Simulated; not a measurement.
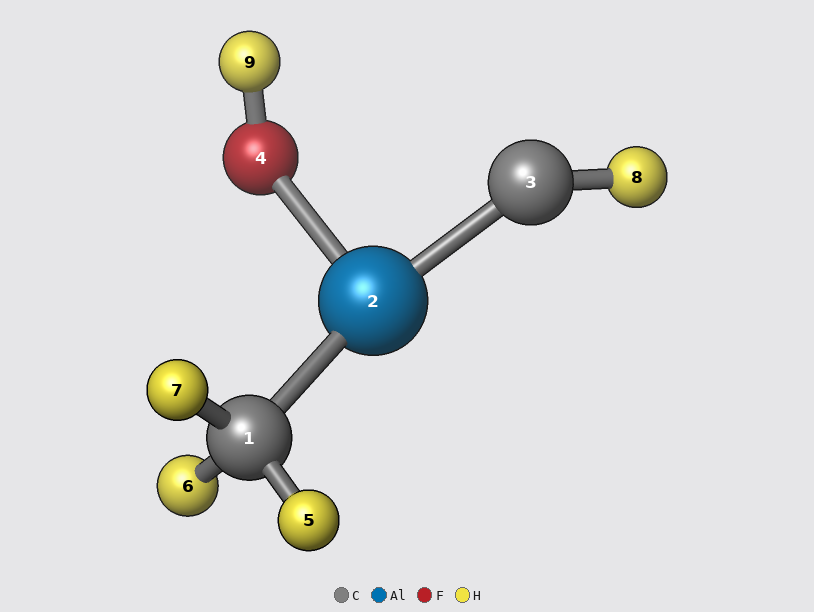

Charge +1, singlet. The computed structure is the end point of a PBE-D4/def2-SVP optimisation. No frequency run is at hand to confirm it as a minimum.

List the bonds and their lengths.

```json
{"bond": "C1–Al2", "length (Å)": "1.924"}
{"bond": "C1–H5", "length (Å)": "1.109"}
{"bond": "C1–H6", "length (Å)": "1.110"}
{"bond": "C1–H7", "length (Å)": "1.110"}
{"bond": "Al2–C3", "length (Å)": "1.920"}
{"bond": "Al2–F4", "length (Å)": "1.995"}
{"bond": "C3–H8", "length (Å)": "1.112"}
{"bond": "F4–H9", "length (Å)": "0.954"}
```

The run behind this (9 atoms in its input) took 25 s (wall time) on 2 threads of Arm Neoverse V2. The host was shared with other jobs. The program was a development build.
